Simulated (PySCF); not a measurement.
```xyz
14
charge 0, multiplicity 1
C    -2.4629   -0.0086   -0.0547
C    -1.3178   -0.1912    0.9098
O    -1.4660   -0.5433    2.0557
C    -0.0088    0.0915    0.2918
C     1.1907   -0.0883    0.8533
Cl    1.3957   -0.6273    2.4673
C     2.4862    0.1806    0.1494
Cl    2.3802   -0.1672   -1.5950
H    -2.3111   -0.6477   -0.9219
H    -3.4053   -0.2587    0.4246
H    -2.4882    1.0242   -0.3966
H    -0.0333    0.4434   -0.7291
H     2.7587    1.2341    0.2452
H     3.2813   -0.4419    0.5581
```

Geometry: an image of a reaction path computed with GFN2-xTB, not a minimum.

Describe the molecule in this file.

Formula C₅H₆Cl₂O. Its SMILES string is `CC(=O)/C=C(\Cl)CCl`. It has no ring. Among its groups: ketone, alkene, C–Cl bond. Coordination: 2 C tetrahedral; 3 C trigonal planar.

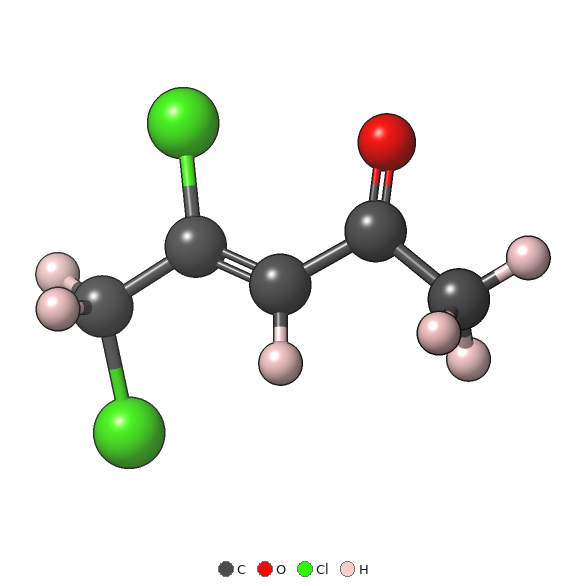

Run time: the PBE0/pcSseg-1 NMR shielding run behind this (14 atoms in its input) took 44 s of wall time on one thread of Arm Neoverse N1, with a peak memory of 0.87 GiB. The host was shared, so the time is rough.
